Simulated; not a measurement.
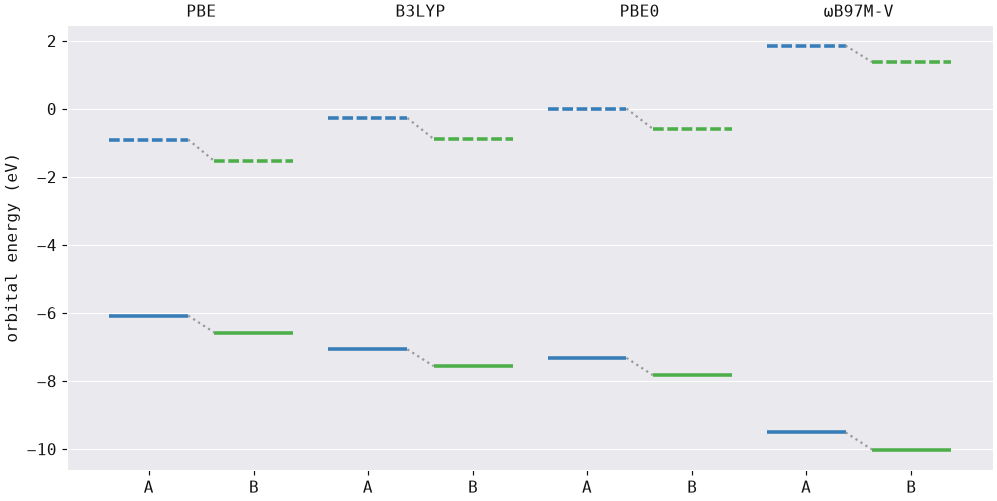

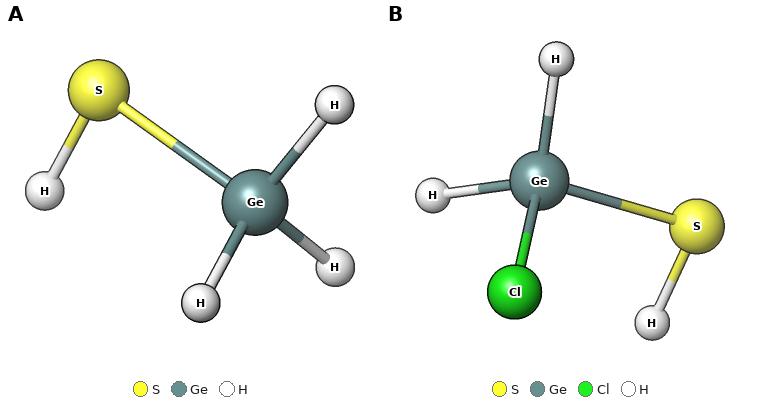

One change: A, GeH₄S (SMILES [SH][GeH3]), becomes B, GeH₃SCl (SMILES [SH][GeH2][Cl]). H on Ge is replaced by Cl. HOMO (solid) and LUMO (dashed) computed in def2-TZVPP at PBE0-D4/def2-TZVP geometries, both minima by their frequencies, gas phase. Empty levels above zero depend strongly on the basis.

Q: What does the change do to HOMO and LUMO?

A: PBE: the HOMO falls by 0.50 eV, the LUMO falls by 0.63 eV, and the separation goes from 5.18 to 5.04 eV. B3LYP: the HOMO falls by 0.49 eV, the LUMO falls by 0.61 eV, and the separation goes from 6.80 to 6.68 eV. PBE0: the HOMO falls by 0.51 eV, the LUMO falls by 0.59 eV, and the separation goes from 7.33 to 7.24 eV. ωB97M-V: the HOMO falls by 0.50 eV, the LUMO falls by 0.48 eV, and the separation goes from 11.37 to 11.39 eV.

Q: Do the functionals agree on the effect?

A: They agree on the direction for both levels; the HOMO shift lies between −0.51 and −0.49 eV and the LUMO shift between −0.63 and −0.48 eV, while the separations themselves differ by up to 6.4 eV between functionals.
